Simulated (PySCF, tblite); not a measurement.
# C₃H₁₂FGe₂N: geometry, infrared bands and NMR shifts

Wanted: the infrared bands and NMR shifts of C₃H₁₂FGe₂N (`C[NH][GeH2][C@H](F)[GeH2][CH3]`), by calculation.

The runs use tblite 0.8.0 and PySCF 2.14.0, with density-fitted response routines of our own; the level of theory stands in each step. All values are computed, except where a source is named. Atoms are numbered from 0 throughout.

## (1) The molecule as given

19 atoms, charge 0, multiplicity 1; geometry from: force field or distance geometry start.

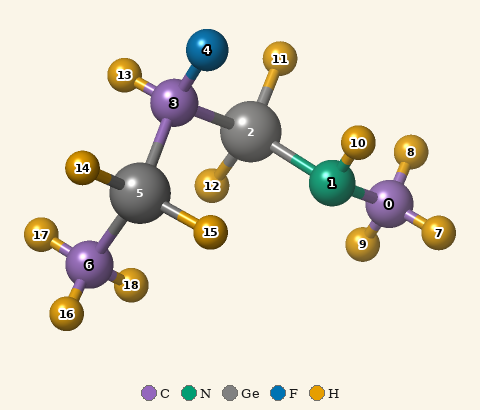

The starting geometry (carbon purple, nitrogen teal, germanium grey, fluorine blue, hydrogen amber), atoms numbered.

## (2) Geometry optimisation with GFN2-xTB

Job settings and geometry (Å):

```
{"job": {"kind": "relax", "xc": "GFN2-xTB", "basis": "xTB"}, "charge": 0, "multiplicity": 1}
C      2.993100     0.036300    -0.470600
N      1.737000    -0.584600    -0.044100
Ge     0.691200     0.692400     0.821000
C     -0.978700    -0.115700     1.406200
F     -0.697800    -1.100600     2.358700
Ge    -1.901300    -0.928600    -0.102500
C     -2.378300     0.448300    -1.393200
H      3.633000    -0.716200    -0.958000
H      3.544500     0.459600     0.397500
H      2.766400     0.839600    -1.204500
H      1.979400    -1.310100     0.683800
H      1.437100     1.263000     2.044600
H      0.360400     1.848200    -0.160700
H     -1.623700     0.650000     1.869200
H     -3.186800    -1.621300     0.403600
H     -0.971800    -1.969000    -0.763100
H     -2.962300    -0.009100    -2.210500
H     -2.992000     1.217600    -0.888400
H     -1.459100     0.909500    -1.796300
```

On the command line:

```console
> OMP_NUM_THREADS=1 python probes_run.py task.json out
```

One launch serves the whole session: the jobs run in the order shown.

Output:

```text
step      E/eV     max force
  0    -653.23001    1.302
  1    -653.31836    0.668
  2    -653.36991    0.682
  3    -653.39139    0.356
  4    -653.41068    0.348
  5    -653.42519    0.289
  6    -653.44180    0.408
  7    -653.45672    0.318
  8    -653.47015    0.315
  9    -653.47951    0.231
 10    -653.48417    0.138
 11    -653.48654    0.120
 12    -653.48899    0.136
 13    -653.49223    0.169
 14    -653.49563    0.141
 15    -653.49808    0.104
 16    -653.49960    0.097
 17    -653.50109    0.096
 18    -653.50320    0.116
 19    -653.50558    0.113
 20    -653.50755    0.102
 21    -653.50903    0.102
 22    -653.51058    0.125
 23    -653.51266    0.158
 24    -653.51492    0.135
 25    -653.51666    0.093
 26    -653.51787    0.078
 27    -653.51906    0.101
 28    -653.52054    0.135
 29    -653.52206    0.126
 30    -653.52322    0.084
 31    -653.52411    0.071
 32    -653.52503    0.088
 33    -653.52617    0.114
 34    -653.52727    0.099
 35    -653.52797    0.062
 36    -653.52837    0.043
 37    -653.52879    0.061
 38    -653.52935    0.084
 39    -653.53002    0.083
 40    -653.53073    0.062
 41    -653.53143    0.061
 42    -653.53211    0.075
 43    -653.53270    0.077
 44    -653.53316    0.053
 45    -653.53350    0.049
 46    -653.53381    0.063
 47    -653.53419    0.079
 48    -653.53472    0.067
 49    -653.53525    0.043
 50    -653.53576    0.053
 51    -653.53642    0.072
 52    -653.53712    0.082
 53    -653.53766    0.053
 54    -653.53794    0.030
 55    -653.53813    0.032
 56    -653.53832    0.048
 57    -653.53858    0.048
 58    -653.53888    0.036
 59    -653.53907    0.029
 60    -653.53923    0.034
 61    -653.53939    0.030
 62    -653.53958    0.035
 63    -653.53977    0.031
 64    -653.53996    0.036
 65    -653.54017    0.041
 66    -653.54050    0.044
 67    -653.54092    0.056
 68    -653.54126    0.040
 69    -653.54146    0.028
 70    -653.54158    0.024
 71    -653.54170    0.027
 72    -653.54189    0.039
 73    -653.54212    0.048
 74    -653.54232    0.036
 75    -653.54248    0.030
 76    -653.54266    0.034
 77    -653.54288    0.034
 78    -653.54317    0.055
 79    -653.54345    0.050
 80    -653.54373    0.057
 81    -653.54401    0.046
 82    -653.54436    0.047
 83    -653.54475    0.063
 84    -653.54518    0.075
 85    -653.54548    0.032
 86    -653.54564    0.025
 87    -653.54574    0.025
 88    -653.54587    0.037
 89    -653.54603    0.045
 90    -653.54619    0.035
 91    -653.54632    0.028
 92    -653.54641    0.025
 93    -653.54650    0.025
 94    -653.54660    0.028
 95    -653.54671    0.019
 96    -653.54679    0.019
 97    -653.54687    0.022
 98    -653.54699    0.030
 99    -653.54715    0.030
100    -653.54730    0.025
101    -653.54742    0.024
102    -653.54751    0.020
103    -653.54758    0.018
104    -653.54765    0.016
105    -653.54773    0.017
106    -653.54782    0.023
107    -653.54791    0.027
108    -653.54802    0.027
109    -653.54818    0.028
110    -653.54842    0.042
111    -653.54874    0.060
112    -653.54906    0.057
113    -653.54929    0.030
114    -653.54940    0.026
115    -653.54948    0.028
116    -653.54960    0.033
117    -653.54972    0.037
118    -653.54983    0.026
119    -653.54991    0.019
120    -653.54998    0.016
121    -653.55004    0.022
122    -653.55011    0.024
123    -653.55019    0.020
124    -653.55026    0.017
125    -653.55031    0.013
126    -653.55035    0.013
127    -653.55039    0.014
128    -653.55043    0.018
129    -653.55048    0.020
130    -653.55055    0.017
131    -653.55064    0.021
132    -653.55074    0.019
133    -653.55082    0.023
134    -653.55088    0.023
135    -653.55096    0.020
136    -653.55107    0.027
137    -653.55124    0.027
138    -653.55144    0.039
139    -653.55163    0.030
140    -653.55182    0.029
141    -653.55201    0.035
142    -653.55235    0.049
143    -653.55279    0.063
144    -653.55325    0.063
145    -653.55358    0.040
146    -653.55381    0.033
147    -653.55394    0.030
148    -653.55409    0.033
149    -653.55420    0.022
150    -653.55426    0.016
151    -653.55431    0.015
152    -653.55439    0.021
153    -653.55449    0.025
154    -653.55459    0.023
155    -653.55469    0.025
156    -653.55478    0.023
157    -653.55487    0.028
158    -653.55497    0.028
159    -653.55506    0.018
160    -653.55514    0.019
161    -653.55521    0.021
162    -653.55531    0.032
163    -653.55543    0.033
164    -653.55555    0.032
165    -653.55567    0.023
166    -653.55581    0.037
167    -653.55597    0.041
168    -653.55618    0.038
169    -653.55641    0.034
170    -653.55670    0.048
171    -653.55701    0.051
172    -653.55734    0.046
173    -653.55763    0.038
174    -653.55785    0.038
175    -653.55799    0.024
176    -653.55808    0.019
177    -653.55814    0.015
178    -653.55820    0.018
179    -653.55826    0.018
180    -653.55832    0.015
181    -653.55836    0.014
182    -653.55839    0.010
183    -653.55841    0.009
```

Step by step: (not every step is listed)

| step | energy from step 0 (eV) | largest force (eV/Å) |
| --- | --- | --- |
| 0 | 0.0000 | 1.3023 |
| 1 | -0.0883 | 0.6684 |
| 2 | -0.1399 | 0.6816 |
| 3 | -0.1614 | 0.3555 |
| 4 | -0.1807 | 0.3476 |
| 5 | -0.1952 | 0.2893 |
| 6 | -0.2118 | 0.4084 |
| 7 | -0.2267 | 0.3181 |
| 8 | -0.2401 | 0.3155 |
| 25 | -0.2867 | 0.0935 |
| 42 | -0.3021 | 0.0754 |
| 59 | -0.3091 | 0.0291 |
| 76 | -0.3126 | 0.0344 |
| 93 | -0.3165 | 0.0248 |
| 110 | -0.3184 | 0.0422 |
| 127 | -0.3204 | 0.0136 |
| 144 | -0.3232 | 0.0633 |
| 161 | -0.3252 | 0.0214 |
| 178 | -0.3282 | 0.0185 |
| 179 | -0.3283 | 0.0179 |
| 180 | -0.3283 | 0.0145 |
| 181 | -0.3284 | 0.0140 |
| 182 | -0.3284 | 0.0100 |
| 183 | -0.3284 | 0.0091 |

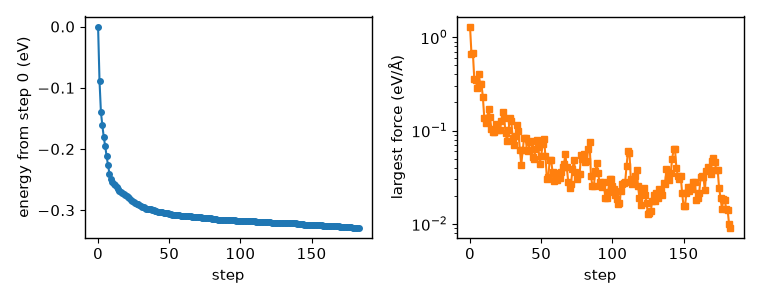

Energy and largest force along the relaxation.

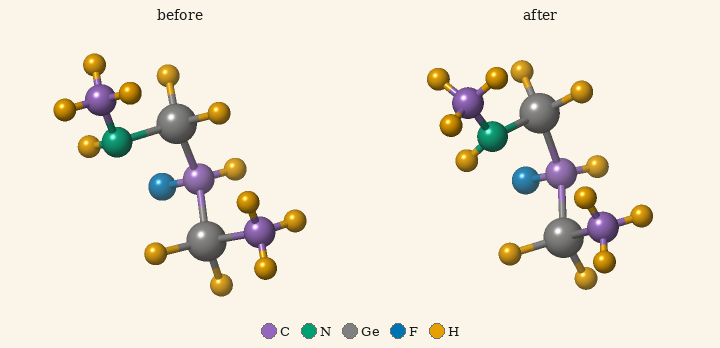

The geometry before (left) and after (right).

Close pairs (by a distance rule), those that changed most:

| bond | before (Å) | after (Å) | change (Å) |
| --- | --- | --- | --- |
| N1–Ge2 | 1.864 | 1.818 | -0.046 |
| Ge2–H12 | 1.552 | 1.508 | -0.044 |
| N1–H10 | 1.056 | 1.013 | -0.043 |
| C3–Ge5 | 1.946 | 1.988 | +0.041 |
| Ge5–H15 | 1.544 | 1.502 | -0.041 |
| Ge2–C3 | 1.945 | 1.982 | +0.037 |
| Ge5–H14 | 1.545 | 1.511 | -0.035 |
| C0–H9 | 1.111 | 1.090 | -0.022 |

The next job starts from the end point, and lists it.

## (3) Infrared spectrum with GFN2-xTB

Job settings and geometry (Å):

```
{"job": {"kind": "ir", "xc": "GFN2-xTB", "basis": "xTB"}, "charge": 0, "multiplicity": 1}
C      2.784524     0.101958    -0.679856
N      1.492459    -0.228238    -0.101053
Ge     0.686541     0.855903     1.115155
C     -1.029099    -0.036854     1.547567
F     -0.763510    -0.991546     2.538133
Ge    -1.878793    -0.976633     0.016032
C     -1.994530     0.223770    -1.532835
H      2.937807    -0.478329    -1.591433
H      3.626485    -0.083748    -0.004260
H      2.783543     1.160642    -0.937526
H      1.453471    -1.212778     0.134391
H      1.465259     1.126454     2.393756
H      0.493276     2.168830     0.398347
H     -1.723867     0.671187     2.005787
H     -3.234473    -1.462226     0.472079
H     -1.074576    -2.209040    -0.286309
H     -2.449537    -0.273041    -2.384022
H     -2.587911     1.103295    -1.295085
H     -0.996871     0.549645    -1.816331
```

Output:

```text
mode    cm-1     km/mol
  1      34.9      1.53
  2      49.6      0.46
  3      60.6      0.86
  4      91.8      1.03
  5      96.7      1.74
  6     127.1      0.18
  7     147.3      3.15
  8     176.7      1.38
  9     202.9      3.90
 10     245.5      3.89
 11     278.5     14.97
 12     390.8     26.44
 13     451.3     57.16
 14     477.2      9.39
 15     517.9     91.40
 16     571.4     72.60
 17     593.8     20.37
 18     600.9     71.45
 19     637.2    193.29
 20     648.7    196.62
 21     700.4     58.77
 22     713.2    161.75
 23     800.8    256.22
 24     817.5    122.39
 25     823.4    119.85
 26     847.5    118.45
 27     961.9     42.25
 28    1033.1     21.59
 29    1054.3     35.32
 30    1096.3     42.20
 31    1116.3     28.03
 32    1237.0     14.22
 33    1323.6      9.40
 34    1326.3     37.09
 35    1419.8      3.61
 36    1449.5      0.89
 37    1454.3      0.54
 38    1487.3      3.87
 39    1500.0      2.56
 40    1827.5    428.70
 41    1924.6    329.14
 42    1948.6    458.42
 43    2004.1    470.39
 44    2908.0     67.71
 45    2914.4     43.05
 46    2976.6     51.88
 47    3002.4     28.16
 48    3011.6     18.41
 49    3015.0     19.44
 50    3033.1     20.18
 51    3374.6      6.68
```

Which atoms move in the most intense modes:

| cm⁻¹ | km/mol | atoms |
| --- | --- | --- |
| 637 | 193.3 | H15 30 %, H14 24 % |
| 649 | 196.6 | H10 21 %, H15 19 %, C3 17 %, N1 11 % |
| 713 | 161.8 | C3 35 %, H12 23 %, H14 11 % |
| 801 | 256.2 | H16 36 %, H17 16 %, C6 14 % |
| 1828 | 428.7 | H11 94 % |
| 1925 | 329.1 | H14 82 %, H15 16 % |
| 1949 | 458.4 | H12 93 % |
| 2004 | 470.4 | H15 83 %, H14 15 % |

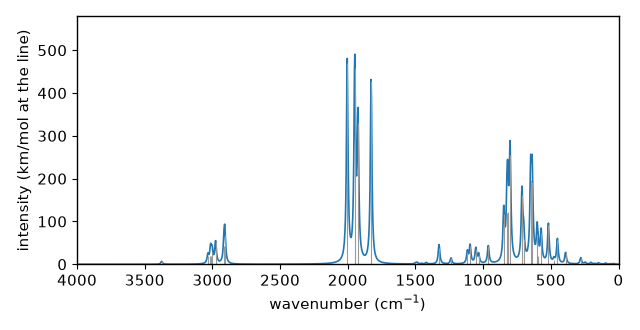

The infrared spectrum from these modes, unscaled. Lines are broadened to a width of 14 cm⁻¹ (Lorentzian).

## (4) Nuclear shieldings: PBE0/pcSseg-1

Settings changed since step 3:

```diff
@@ -1,2 +1,2 @@
-{"job": {"kind": "ir", "xc": "GFN2-xTB", "basis": "xTB"}, "charge": 0, "multiplicity": 1}
+{"job": {"kind": "nmr", "xc": "PBE0", "basis": "pcSseg-1"}, "charge": 0, "multiplicity": 1}
 C      2.784524     0.101958    -0.679856
```

Level: GIAO PBE0/pcSseg-1 NMR shielding, non-relativistic, gas phase.

Output:

```text
coarse grid: 70456 points
cycle   1  E = -4428.6799940237  dE = -9.377e-01  |g| = 1.306e+00  |ddm| = 3.943e+00
cycle   2  E = -4428.5789274945  dE =  1.011e-01  |g| = 1.447e+00  |ddm| = 1.404e+00
cycle   3  E = -4428.8139857561  dE = -2.351e-01  |g| = 2.070e-01  |ddm| = 9.536e-01
cycle   4  E = -4428.8207869319  dE = -6.801e-03  |g| = 8.274e-02  |ddm| = 1.763e-01
cycle   5  E = -4428.8218609686  dE = -1.074e-03  |g| = 8.830e-03  |ddm| = 5.809e-02
cycle   6  E = -4428.8218774168  dE = -1.645e-05  |g| = 2.665e-03  |ddm| = 1.057e-02
cycle   7  E = -4428.8218787474  dE = -1.331e-06  |g| = 8.175e-04  |ddm| = 2.759e-03
final grid: 146760 points
cycle   8  E = -4428.8218510370  dE =  2.862e-08  |g| = 1.120e-03  |ddm| = 2.636e-03
cycle   9  E = -4428.8218507860  dE =  2.510e-07  |g| = 1.607e-03  |ddm| = 2.141e-03
cycle  10  E = -4428.8218512719  dE = -4.860e-07  |g| = 1.019e-04  |ddm| = 1.275e-03
cycle  11  E = -4428.8218512742  dE = -2.218e-09  |g| = 1.699e-05  |ddm| = 1.041e-04
cycle  12  E = -4428.8218512742  dE = -5.275e-11  |g| = 3.918e-06  |ddm| = 1.501e-05
converged SCF energy = -4428.8218512742

GIAO shielding tensors (ppm)
atom      isotropic    diamagn.    paramagn.     s11        s22        s33       span
  0 C      151.270     240.830     -89.559    126.609    139.673    187.530     60.921
  1 N      255.504     325.945     -70.441    221.714    246.550    298.248     76.533
  2 Ge    1397.947    2756.776   -1358.829   1283.546   1346.013   1564.283    280.736
  3 C       96.389     252.129    -155.741     39.565     74.650    174.950    135.385
  4 F      462.643     476.634     -13.991    413.841    468.202    505.887     92.046
  5 Ge    1477.606    2755.653   -1278.047   1417.622   1437.073   1578.124    160.502
  6 C      194.083     252.052     -57.968    189.245    194.173    198.832      9.587
  7 H       28.577      28.122       0.455     22.939     26.412     36.379     13.441
  8 H       28.778      26.780       1.999     23.135     26.231     36.969     13.834
  9 H       29.189      28.719       0.471     24.685     26.877     36.006     11.321
 10 H       31.817      35.988      -4.171     21.318     32.721     41.412     20.094
 11 H       26.497      29.238      -2.742     19.808     21.205     38.477     18.670
 12 H       27.180      30.922      -3.742     21.188     22.577     37.775     16.587
 13 H       26.013      31.458      -5.445     24.419     25.922     27.698      3.278
 14 H       27.453      29.003      -1.549     20.785     21.973     39.602     18.818
 15 H       27.682      30.836      -3.155     21.119     24.019     37.907     16.788
 16 H       31.414      28.828       2.586     25.979     27.369     40.895     14.916
 17 H       31.544      30.163       1.381     26.597     28.383     39.651     13.054
 18 H       31.034      33.083      -2.049     24.313     30.843     37.945     13.632
```

Run time: 2.1 min. Hardware: 1 thread of Arm Neoverse N1, shared host; peak memory 1.1 GiB.

Shifts follow as δ = σ(reference) − σ, with reference shieldings (ppm) from runs at the same level and on the same kind of geometry: ¹H TMS 31.72, ¹³C TMS 186.9, ¹⁹F CFCl3 170.9, ¹⁵N NH3 267.7, ⁷³Ge GeMe4 1331. The references are single molecules in the gas phase, so shifts against H2O, NH3, PH3, H3PO4 or CFCl3 are not on the usual liquid scales and can be off by tens of ppm. Atoms listed in one row are averaged.

| atoms | environment | σ (ppm) | δ (ppm) |
| --- | --- | --- | --- |
| C3 | sp3 CH bonded to F and 2 Ge | 96.4 | 90.5 |
| C0 | methyl carbon bonded to N | 151.3 | 35.7 |
| C6 | methyl carbon bonded to Ge | 194.1 | -7.2 |
| H13 | hydrogen on an sp3 CH bonded to F and 2 Ge | 26.01 | 5.70 |
| H11 | hydrogen on a germanium bonded to C, N | 26.50 | 5.22 |
| H12 | hydrogen on a germanium bonded to C, N | 27.18 | 4.54 |
| H14 | hydrogen on a germanium bonded to 2 C | 27.45 | 4.26 |
| H15 | hydrogen on a germanium bonded to 2 C | 27.68 | 4.04 |
| H7, H8, H9 | hydrogen on a methyl carbon bonded to N | 28.85 | 2.87 |
| H16, H17, H18 | hydrogen on a methyl carbon bonded to Ge | 31.33 | 0.39 |
| H10 | hydrogen on a nitrogen bonded to C, Ge | 31.82 | -0.10 |
| N1 | nitrogen bonded to C, Ge, H | 255.5 | 12.2 |
| Ge2 | germanium bonded to C, N, 2 H | 1398 | -67 |
| Ge5 | germanium bonded to 2 C, 2 H | 1478 | -147 |
| F4 | fluorine on an sp3 carbon | 462.6 | -291.7 |

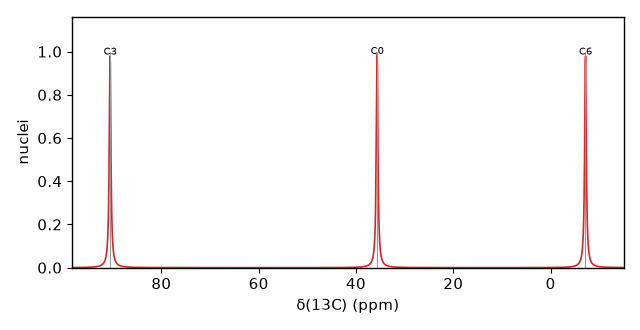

¹³C lines at the computed shifts, without couplings. Lines are broadened to a width of 0.39 ppm (Lorentzian).

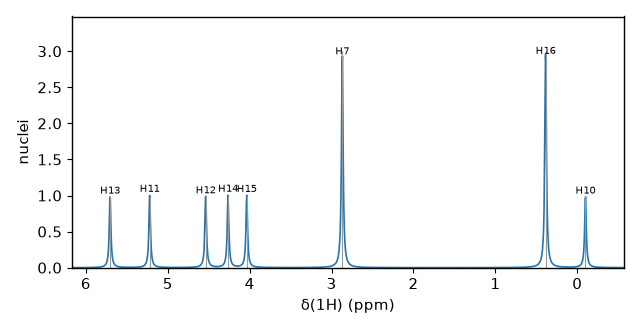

¹H lines at the computed shifts, without couplings. Lines are broadened to a width of 0.02 ppm (Lorentzian).

Charges from the same density, by scheme (e):

| atoms | Mulliken | IAO | Hirshfeld | ESP fit |
| --- | --- | --- | --- | --- |
| C0 | -0.09 | -0.30 | -0.07 | -0.34 |
| N1 | -0.77 | -0.64 | -0.24 | -0.47 |
| Ge2 | 0.65 | 0.74 | 0.36 | 0.46 |
| C3 | -0.33 | -0.30 | -0.10 | -0.27 |
| F4 | -0.34 | -0.32 | -0.13 | -0.20 |
| Ge5 | 0.41 | 0.64 | 0.33 | 0.54 |
| C6 | -0.56 | -0.68 | -0.20 | -0.75 |

IAO charges:

C0 -0.30; N1 -0.64; Ge2 0.74; C3 -0.30; F4 -0.32; Ge5 0.64; C6 -0.68; H7 0.14; H8 0.12; H9 0.14; H10 0.25; H11 -0.11; H12 -0.11; H13 0.15; H14 -0.10; H15 -0.10; H16 0.16; H17 0.15; H18 0.16

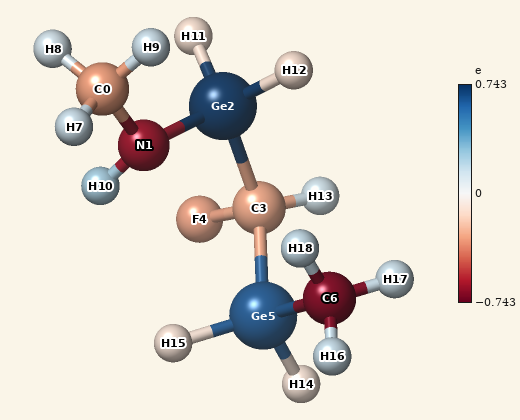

IAO charges, as colours on the atoms.

Mayer bond orders: C0–N1 0.98, N1–Ge2 0.87, Ge2–C3 0.87, C3–F4 0.77, C3–Ge5 0.84, Ge5–C6 0.99.

Orbitals, density, ELF and potential are computed afterwards from the orbital file.

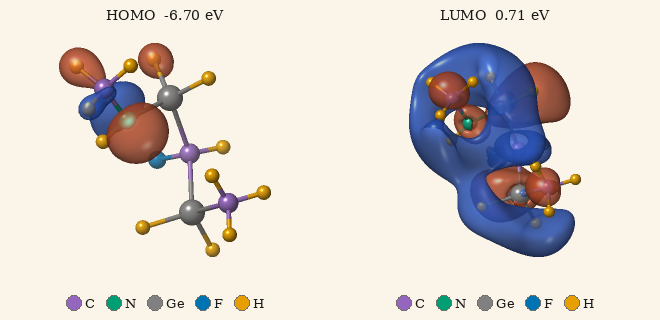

PBE0/pcSseg-1 orbitals near the gap, drawn at the value that encloses 70 % of each; the two colours are the two signs.

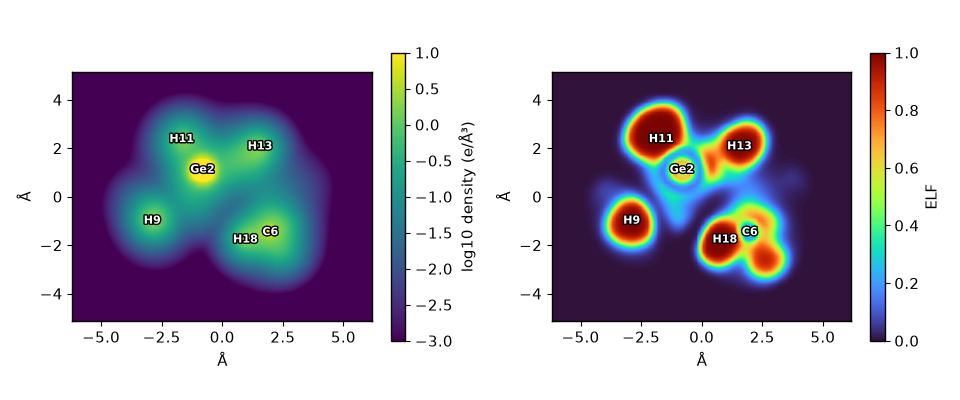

Density (left) and ELF (right) in a plane through or near 6 of the atoms.

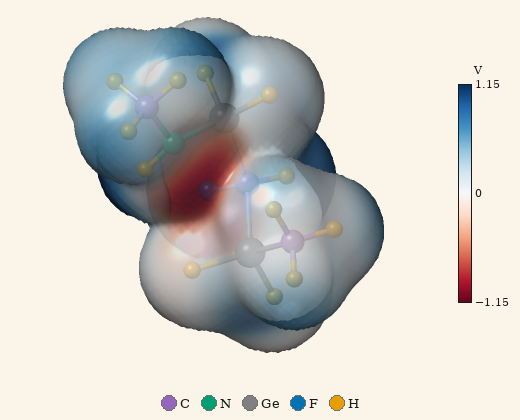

Electrostatic potential on the surface of density 0.002 e/bohr³; red is low, blue high. It runs from -1.07 V near F4 to 1.15 V near H10.

## (5) Summary of results

| quantity | value |
| --- | --- |
| strongest single infrared mode (GFN2-xTB) | 2004 cm⁻¹, 470 km/mol |
| zero-point energy (GFN2-xTB) | 85.1 kcal/mol |
| ¹³C shifts against TMS (PBE0/pcSseg-1) | 90.5, 35.7, -7.2 ppm |
| ¹H shifts against TMS (PBE0/pcSseg-1, means over atoms taken as alike) | 5.70, 5.22, 4.54, 4.26, 4.04, 2.87, 0.39, -0.10 ppm |
| ¹⁵N shifts against NH3 (PBE0/pcSseg-1) | 12.2 ppm |
| ⁷³Ge shifts against GeMe4 (PBE0/pcSseg-1) | -67, -147 ppm |
| ¹⁹F shifts against CFCl3 (PBE0/pcSseg-1) | -291.7 ppm |
| surface potential, least and greatest | -1.07 V and 1.15 V |

**Reading.** Relaxing lowered the energy by 0.328 eV in 183 steps; the close pair that moved most is N1–Ge2, from 1.864 to 1.818 Å. No mode is imaginary among the 51: a minimum at this level. The strongest single mode, at 2004 cm⁻¹, moves mainly H15. GFN2-xTB is a fitted tight-binding method: band positions and strengths are rough. Its intensities can rank the bands wrongly. The most deshielded hydrogen is H13 (hydrogen on an sp3 CH bonded to F and 2 Ge), at 5.70 ppm: its carbon carries F, an electronegative neighbour. At PBE0/pcSseg-1: Shielding is most anisotropic at Ge2 (span 281 ppm, paramagnetic term -1359 ppm). Spin-orbit coupling is left out, which matters for shieldings and couplings at and beside the heavy atoms.
